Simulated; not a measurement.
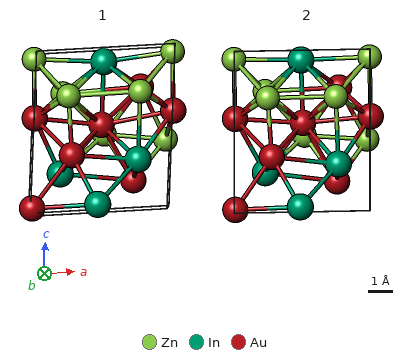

Two geometries of solid Zn3In2Au3 (a generated structure, set up in P1) (coarse preliminary run), drawn at one scale. One is the start of a relaxation, the other its converged end. A ball-and-stick model of the cell of the calculation, seen along the b axis.

Level of theory: DFT PBEsol, scalar-relativistic, plane waves, PAW. (plane-wave cutoff 420 eV; k-point mesh 4 × 3 × 3; occupations gaussian; smearing width 0.1 eV; no spin polarisation; cell and atoms relaxed; force threshold 0.04 eV/Å; at most 25 steps)

**Which geometry has the lower energy?**

Structure 1 is the relaxed one. Case: elements placed on the bcc lattice at random, relaxed further on a centred mesh. The energy falls by 8.5 meV per atom in 6 accepted moves (7 points after the start). The largest force component goes from 0.12 to 0.024 eV/Å. The pressure goes from 0.37 to −0.02 GPa. The SCF was repeated once at an unchanged geometry on a basis and grid sized afresh for the cell, which shifted the energy by 0.2 meV per atom at most. The atom that moves furthest relative to the cell is an Au atom (0.27 Å roughly along [−1 3 −2]). By element the largest moves are Au 0.27 Å, Zn 0.18 Å, In 0.14 Å. The drawn cell changes as follows: a 5.878 → 6.010 Å (+2.2 %), b 6.819 → 6.804 Å (−0.2 %), c 7.007 → 7.030 Å (+0.3 %), α 89.6° → 91.9°, β 88.9° → 84.6°, γ 89.7° → 91.2°; the volume changes by +1.9 %. Near-neighbour distances that change, for instance: Au–Zn 2.927 → 3.458 Å, In–In 3.198 → 3.518 Å, In–Zn 3.000 → 3.288 Å, Au–Au 2.959 → 3.233 Å. The space group stays P1 (No. 1).

Cost: the PBEsol cell relaxation behind this (16 atoms in its input) took 4.8 min (wall time) on 4 threads of Arm Neoverse V1, with a peak memory of 1.5 GiB. Command: `dft run input.yaml --threads 4 --pin off --max-ram 9216MiB --backend cpu --events-out ev --progress --plain --runs-dir out`. The host was shared, so the time is rough. The program was a development build.
